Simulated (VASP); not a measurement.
# VASP on CsNi: levels and jobs varied, part 4 of 4

Aim: see what CsNi gives as the level of theory, the job and the settings change. The cell is generated by rule, not measured, and may not be a known phase. Left out of this account: 1 further run (self-consistent run: it ended without a result to show).

VASP 6.6.1, plane waves and PAW; the level of theory is named at each step.

So far, pressure (GPa): step 2 (rough relaxation of the start cell, PBE) -0.200; step 3 (reference run, PBE) -0.566; step 5 (a single point (r2SCAN + D3(BJ) + SOC)) -2.41.

**6. Total energy, forces and stress (PBEsol + D3 + SOC, through ASE)**

This step: PBEsol with D3, spin-orbit coupling, spin-polarised from a ferromagnetic start; plane waves and PAW (Cs_sv, Ni); invented cell (VASP 6.6.1).

A single point gives energy, forces and stress at these settings. PBEsol restores the gradient expansion of exchange and is tuned for the cells of solids. D3 makes the C6 coefficients depend on coordination; zero damping switches the term off at short range.

run.py

```python
import numpy as np
from ase.calculators.vasp import Vasp
from ase.io import read
from ase.dft.bandgap import bandgap

atoms = read('CsNi.cif')

calc = Vasp(
    xc='pbesol',
    pp='PBE',
    prec='Accurate',
    encut=400,
    ediff=1e-06,
    nelm=100,
    ismear=0,
    sigma=0.01,
    lreal=False,
    algo='Normal',
    ivdw=11,
    lnoncollinear=True,
    nbands=30,
    gga_compat=False,
    lasph=True,
    lsorbit=True,
    lorbmom=True,
    isym=-1,
    lmaxmix=4,
    lorbit=11,
    lwave=False,
    lcharg=False,
    isif=2,
    pp_version='64',
    setups={'Cs': '_sv', 'Ni': ''},
    kpts=(6, 6, 3),
    gamma=True,
    txt='vasp.out',
    custom={'MAGMOM': '0 0 0 0.577 0.577 0.577'},
)
atoms.calc = calc

print("energy (eV):", round(atoms.get_potential_energy(), 6))
print("Fermi level (eV):", round(calc.get_fermi_level(), 4))
print("forces (eV/A):")
print(np.round(atoms.get_forces(), 4))
print("stress (GPa, Voigt, tension positive):", np.round(atoms.get_stress() * 160.21766, 3))
gap, p1, p2 = bandgap(calc, direct=False)
print("gap on the mesh (eV):", round(gap, 4))
```

CsNi.cif

```cif
data_CsNi
_cell_length_a 3.48056185
_cell_length_b 3.48056185
_cell_length_c 5.77075652
_cell_angle_alpha 90.00000000
_cell_angle_beta 90.00000000
_cell_angle_gamma 119.99999999
_space_group_name_H-M_alt 'P1'
_space_group_name_Hall 'P 1'
_space_group_IT_number 1
loop_
_space_group_symop_operation_xyz
'x,y,z'
loop_
_atom_site_label
_atom_site_type_symbol
_atom_site_symmetry_multiplicity
_atom_site_Wyckoff_symbol
_atom_site_fract_x
_atom_site_fract_y
_atom_site_fract_z
_atom_site_occupancy
Cs1 Cs 1 a 0.0000000000 0.0000000000 0.5000000000 1
Ni1 Ni 1 a 0.0000000000 0.0000000000 0.0000000000 1
```

The projector-augmented-wave data sets are Cs_sv and Ni (PBE family, release 64).

Launch:

```
export ASE_VASP_COMMAND="mpirun -np 1 vasp_ncl"
python run.py
```

The program printed:

```text
energy (eV): -4.880009
Fermi level (eV): 3.3471
forces (eV/A):
[[-0.  0.  0.]
 [ 0. -0. -0.]]
stress (GPa, Voigt, tension positive): [ 3.867  3.867  5.528  0.     0.    -0.016]
gap on the mesh (eV): 0.0
```

It took 3 min on 1 MPI rank of Intel Xeon Platinum 8488C (Sapphire Rapids), shared host; peak memory 0.38 GiB.

The INCAR that ASE wrote:

```
ENCUT = 400.000000
SIGMA = 0.010000
EDIFF = 1.00e-06
ALGO = Normal
GGA = PS
PREC = Accurate
ISIF = 2
ISMEAR = 0
ISYM = -1
LMAXMIX = 4
LORBIT = 11
NBANDS = 30
NELM = 100
IVDW = 11
LASPH = .TRUE.
LCHARG = .FALSE.
LWAVE = .FALSE.
LSORBIT = .TRUE.
LNONCOLLINEAR = .TRUE.
GGA_COMPAT = .FALSE.
LORBMOM = .TRUE.
LREAL = .FALSE.
MAGMOM = 0 0 0 0.577 0.577 0.577  # <Custom ASE key>
```

ASE turned this into the KPOINTS:

```
KPOINTS created by Atomic Simulation Environment
0
Gamma
6 6 3
0 0 0
```

vasp.out:

```text
[banner, memory and clock lines left out]
running    1 mpi-ranks, on    1 nodes
 distrk:  each k-point on    1 cores,    1 groups
 distr:  one band on    1 cores,    1 groups

 POSCAR found type information on POSCAR CsNi
 POSCAR found :  2 types and       2 ions
 [... a notice as in an earlier step ...]

 LDA part: xc-table for (Slater+PW92), standard interpolation
 POSCAR, INCAR and KPOINTS ok, starting setup
 FFT: planning ... GRIDC
 FFT: planning ... GRID_SOFT
 FFT: planning ... GRID
 WAVECAR not read
 entering main loop
       N       E                     dE             d eps       ncg     rms          rms(c)
DAV:   1     0.133300990726E+03    0.13330E+03   -0.66180E+03  6480   0.984E+02
DAV:   2     0.937893980528E+01   -0.12392E+03   -0.11637E+03  6974   0.250E+02
DAV:   3    -0.435987431763E+01   -0.13739E+02   -0.13467E+02  8048   0.929E+01
DAV:   4    -0.477673484919E+01   -0.41686E+00   -0.41565E+00  7372   0.173E+01
DAV:   5    -0.478841549999E+01   -0.11681E-01   -0.11678E-01  8328   0.289E+00    0.642E+00
DAV:   6    -0.611664726667E+01   -0.13282E+01   -0.88191E+00  7818   0.418E+01    0.140E+01
DAV:   7    -0.438430512278E+01    0.17323E+01   -0.46041E+00  7874   0.261E+01    0.319E+00
DAV:   8    -0.436296216252E+01    0.21343E-01   -0.34165E-01  9690   0.638E+00    0.136E+00
DAV:   9    -0.435102071627E+01    0.11941E-01   -0.19272E-01  8536   0.443E+00    0.991E-01
DAV:  10    -0.434607262072E+01    0.49481E-02   -0.15795E-02  7960   0.166E+00    0.331E-01
DAV:  11    -0.434539100786E+01    0.68161E-03   -0.11492E-02  8722   0.108E+00    0.293E-01
DAV:  12    -0.434505987843E+01    0.33113E-03   -0.17832E-03  7672   0.459E-01    0.842E-02
DAV:  13    -0.434513628948E+01   -0.76411E-04   -0.12122E-04  8554   0.138E-01    0.670E-02
DAV:  14    -0.434513900473E+01   -0.27153E-05   -0.85987E-05  8820   0.126E-01    0.145E-02
DAV:  15    -0.434514117032E+01   -0.21656E-05   -0.19610E-05  8812   0.416E-02    0.678E-03
DAV:  16    -0.434514344823E+01   -0.22779E-05   -0.61006E-06  6410   0.190E-02    0.489E-03
DAV:  17    -0.434514388352E+01   -0.43529E-06   -0.33864E-06  5908   0.126E-02
   1 F= -.48800836E+01 E0= -.48800088E+01  d E =-.149592E-03  mag=     0.0344     0.0334     0.0548
```

Parts of OUTCAR (step 6):

```text
   NELECT =      19.0000    total number of electrons

 E-fermi :   3.3471

 k-point     1 :       0.0000    0.0000    0.0000
  band No.  band energies     occupation
    ...
     16       2.9973      1.00000
     17       3.0460      1.00000
     18       3.0673      1.00000
     19       3.1311      1.00000
     20       3.1642      1.00000
     21       4.5609      0.00000
     22       4.5729      0.00000
     23       7.4231      0.00000
     24       7.4837      0.00000
     25       7.4905      0.00000
    ...

 Edisp (eV)   -0.53494

  Total      -1.46131    -1.46113    -2.08885     0.00600    -0.00018    -0.00013
  in kB     -38.67145   -38.66662   -55.27839     0.15870    -0.00483    -0.00339
  external pressure =      -44.21 kB  Pullay stress =        0.00 kB

 POSITION                                       TOTAL-FORCE (eV/Angst)
 -----------------------------------------------------------------------------------
      0.00000      0.00000      2.88538        -0.000000      0.000000      0.000000
      0.00000      0.00000      0.00000         0.000000     -0.000000     -0.000000
 -----------------------------------------------------------------------------------
    total drift:                                0.000001      0.000000     -0.000001

  FREE ENERGIE OF THE ION-ELECTRON SYSTEM (eV)
  ---------------------------------------------------
  free  energy   TOTEN  =        -4.8800835599 eV

  energy  without entropy=       -4.8799339677  energy(sigma->0) =       -4.88000876

 orbital moment (x)

 # of ion     p       d       tot
 ----------------------------------------
  1         0.000   0.000   0.000
  2        -0.000   0.012   0.012
 ----------------------------------------
            0.000   0.012   0.012

 orbital moment (y)

 orbital moment (z)

 # of ion     p       d       tot
 ----------------------------------------
  1         0.000  -0.000   0.000
  2         0.000   0.017   0.017
 ----------------------------------------
            0.000   0.017   0.017

 Spin-Orbit-Coupling matrix elements
 Ion:    1  E_soc:     -0.3408028
 Ion:    2  E_soc:     -0.0219194

 magnetization (x)
# of ion       s       p       d       tot
------------------------------------------
    1       -0.000  -0.000  -0.005  -0.005
    2       -0.002  -0.004   0.081   0.075
--------------------------------------------------
tot         -0.003  -0.004   0.076   0.070

 magnetization (y)
# of ion       s       p       d       tot
------------------------------------------
    1       -0.000  -0.000  -0.005  -0.005
    2       -0.002  -0.003   0.079   0.074
--------------------------------------------------
tot         -0.003  -0.004   0.075   0.068

 magnetization (z)
# of ion       s       p       d       tot
------------------------------------------
    1       -0.000  -0.000  -0.003  -0.004
    2       -0.003  -0.002   0.083   0.079
--------------------------------------------------
tot         -0.003  -0.002   0.081   0.076

[... 4 parts as in an earlier step ...]

[... 10 further parts left out ...]
```

At this level the cell is under a tension of 4.4 GPa, so at these settings it is away from equilibrium.

This step gave:

| Quantity | Value |
| --- | --- |
| SCF cycles | 17 |
| free energy (TOTEN) | -4.880 eV |
| energy at zero smearing | -4.880 eV |
| Fermi energy | 3.347 eV |
| pressure | -4.421 GPa |
| moment of the cell, from the last line of the log | 0.03452, 0.03350, 0.05507 μB |

Spin moment in the PAW sphere by atom:

```
atom  x (μB)  y (μB)  z (μB)   size
 Cs1  -0.005  -0.005  -0.004  0.008
 Ni2   0.075   0.074   0.079  0.132
```

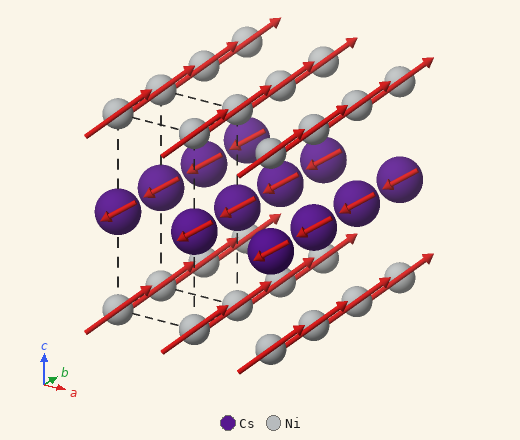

Spin moment in the PAW sphere as arrows, the longest 0.132 μB. Each arrow also spans its atom, so small moments look longer than they are. 2×3×1 cells are drawn. Some periodic images of atoms are drawn too.

Orbital moment by atom:

```
atom  x (μB)  y (μB)  z (μB)    size
 Cs1  0.0000  0.0000  0.0000  0.0000
 Ni2  0.0120  0.0120  0.0170  0.0240
```

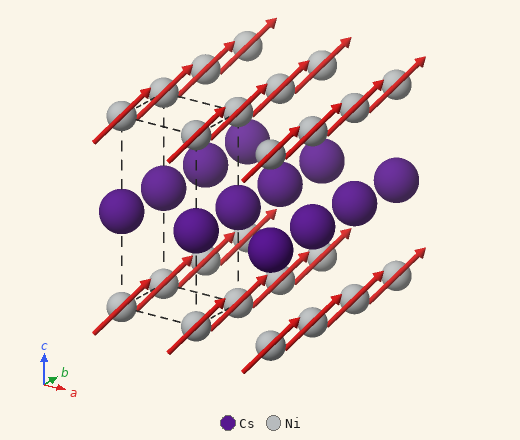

Orbital moment as arrows, the longest 0.0240 μB. 2×3×1 cells are drawn. Some periodic images of atoms are drawn too.

On-site spin-orbit energy by atom:

```csv
atom,on-site spin-orbit energy (eV)
Cs1,-0.341
Ni2,-0.022
```

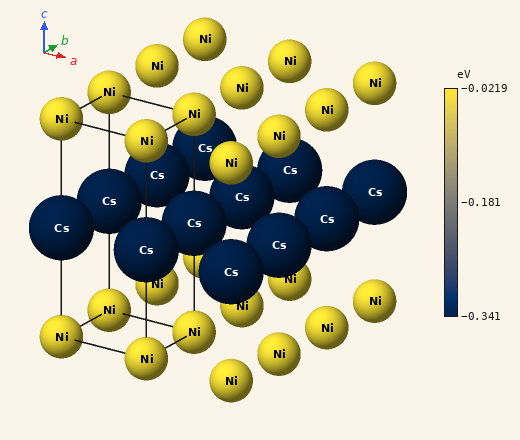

Atoms coloured by on-site spin-orbit energy. 2×3×1 cells are drawn. Some periodic images of atoms are drawn too.

The pressure is -4.42 GPa and the largest force 0.000 eV/Å, so the cell is not at a minimum at these settings.

**7. Relaxing cell and atoms (revTPSS + D4 + SOC, through ASE), changed input**

This step: revTPSS with D4, spin-orbit coupling, spin-polarised from a ferromagnetic start; plane waves and PAW (Cs_sv, Ni); invented cell (VASP 6.6.1).

Properties are meant for the cell that this level of theory prefers, so cell and atoms are relaxed first (ISIF = 3) until forces and stress are small; EDIFFG sets the threshold. Some settings are moved from the usual, to see what they do.

run.py

```python
import numpy as np
from ase.calculators.vasp import Vasp
from ase.io import read

atoms = read('CsNi.cif')

calc = Vasp(
    xc='revtpss',
    pp='PBE',
    prec='Accurate',
    encut=600,
    ediff=1e-06,
    nelm=100,
    ismear=-1,
    sigma=0.1,
    lreal=False,
    algo='Normal',
    ivdw=13,
    vdw_s6=1.0,
    vdw_s8=1.53089454,
    vdw_a1=0.44880597,
    vdw_a2=4.64042317,
    lasph=True,
    lnoncollinear=True,
    nbands=30,
    gga_compat=False,
    lsorbit=True,
    lorbmom=True,
    isym=-1,
    lmaxmix=4,
    lorbit=11,
    lwave=False,
    lcharg=False,
    ibrion=2,
    nsw=60,
    isif=3,
    ediffg=-0.01,
    pp_version='64',
    setups={'Cs': '_sv', 'Ni': ''},
    kpts=(6, 6, 3),
    gamma=True,
    txt='vasp.out',
    custom={'MAGMOM': '0 0 0 0.577 0.577 0.577'},
)
atoms.calc = calc

print("energy (eV):", round(atoms.get_potential_energy(), 6))
print("Fermi level (eV):", round(calc.get_fermi_level(), 4))
print("forces (eV/A):")
print(np.round(atoms.get_forces(), 4))
print("stress (GPa, Voigt, tension positive):", np.round(atoms.get_stress() * 160.21766, 3))
print("cell (A, degrees):", np.round(atoms.cell.cellpar(), 4))
print("volume (A^3):", round(atoms.get_volume(), 4))
print("positions:")
print(np.round(atoms.get_scaled_positions(), 5))
```

CsNi.cif is that of step 6.

It took 11 min on 1 MPI rank.

The INCAR that ASE wrote:

```
ENCUT = 600.000000
SIGMA = 0.100000
VDW_S6 = 1.000000
VDW_S8 = 1.530895
VDW_A1 = 0.448806
VDW_A2 = 4.640423
EDIFF = 1.00e-06
EDIFFG = -1.00e-02
ALGO = Normal
METAGGA = RTPSS
PREC = Accurate
IBRION = 2
ISIF = 3
ISMEAR = -1
ISYM = -1
LMAXMIX = 4
LORBIT = 11
NBANDS = 30
NELM = 100
NSW = 60
IVDW = 13
LASPH = .TRUE.
LCHARG = .FALSE.
LWAVE = .FALSE.
LSORBIT = .TRUE.
LNONCOLLINEAR = .TRUE.
GGA_COMPAT = .FALSE.
LORBMOM = .TRUE.
LREAL = .FALSE.
MAGMOM = 0 0 0 0.577 0.577 0.577  # <Custom ASE key>
```

ASE turned this into the KPOINTS:

```
KPOINTS created by Atomic Simulation Environment
0
Gamma
6 6 3
0 0 0
```

vasp.out:

```text

```

The run was cut off at its time limit.

**8. What came out**

```yaml
pressure_pbe_7x7x4_mesh_ferromagnetic_start: -0.566 GPa (xx, yy, zz: 0.00, 0.00, -1.70)
moment_of_the_cell_pbe_7x7x4_mesh_ferromagnetic_start: 0.519 μB
largest_site_moment_pbe_7x7x4_mesh_ferromagnetic_start: 0.542 μB on Ni2
pressure_r2scan_d3_bj_soc_6x6x3_mesh_ferromagnetic_start: -2.41 GPa (xx, yy, zz: -2.13, -2.13, -2.96)
largest_site_moment_r2scan_d3_bj_soc_6x6x3_mesh_ferromagnetic_start: 0.332 μB on Ni2
pressure_pbesol_d3_soc_6x6x3_mesh_ferromagnetic_start: -4.42 GPa (xx, yy, zz: -3.87, -3.87, -5.53)
largest_site_moment_pbesol_d3_soc_6x6x3_mesh_ferromagnetic_start: 0.132 μB on Ni2
```

Total energies from different functionals or data sets have different zeros and can't be compared. A single point (r2SCAN + D3(BJ) + SOC): Of the orbital moment by atom, the largest in size is 0.0698 μB, on Ni2. A single point (r2SCAN + D3(BJ) + SOC): Of the on-site spin-orbit energy by atom, the largest in size is -0.318 eV, on Cs1; means by element: Cs -0.318, Ni -0.020. Total energy, forces and stress (PBEsol + D3 + SOC, through ASE): Of the spin moment in the PAW sphere by atom, the largest in size is 0.132 μB, on Ni2. Total energy, forces and stress (PBEsol + D3 + SOC, through ASE): Of the orbital moment by atom, the largest in size is 0.0240 μB, on Ni2. Total energy, forces and stress (PBEsol + D3 + SOC, through ASE): Of the on-site spin-orbit energy by atom, the largest in size is -0.341 eV, on Cs1; means by element: Cs -0.341, Ni -0.022. The k-sampling is coarse for a metal, so the Fermi level, moments, pressures and the shape of the cell carry errors. Only the typed magnetic starts were tried, so the magnetic ground state may differ and with it the other results. No search among competing phases was made. All values are for a static lattice at zero temperature.

[Lines on the potential files, build, host, timing and source positions are cut from VASP's logs without a mark.]

[Logs are printed without paths, hosts, clocks, repeated set-up lines and the standing remarks that a program may print on its own settings, such as how far it seeks lower states.]

[Hosts, paths, dates, database ids (printed as entryN), source tags and the programs' standing remarks are cut or masked in the printed files.]

[A measured line is paired with the nearest computed mode of its activity, which favours agreement.]

[In band tables of VASP the shares of atoms and orbitals are scaled to a sum of 1 inside the atoms' spheres.]
